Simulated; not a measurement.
# Relaxation around O on the Cl site in KCl

O on the Cl site in KCl, a crystal with space group Fm3̄m: charge state −1, in a supercell of 64 atoms. The atoms were relaxed with PBE.

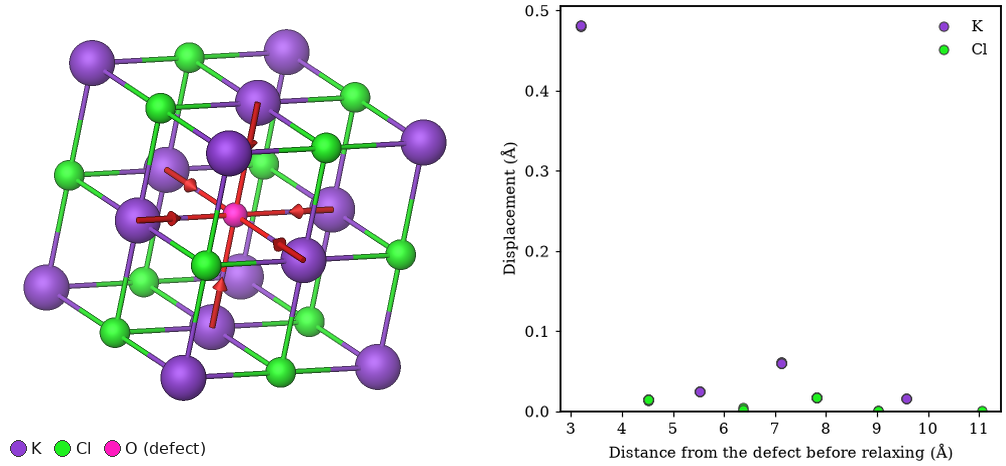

Left: the surroundings of the defect before relaxing, with arrows 3 times as long as the displacements. Right: how far each other atom moves.

The nearest neighbours of the O atom are six K. Their distance from it shrinks from 3.19 to 2.71 Å on average. The largest displacement of another atom is 0.48 Å; beyond 6.4 Å, half the shortest distance between a defect and its periodic image, no atom moves by more than 0.07 Å.

Measured cost: 74 s on 4 threads of Arm Neoverse V2, shared host (relaxation of atoms, PBE, K32Cl31O, 64 atoms, charge -1, k-mesh 1×1×1, cutoff 420 eV).
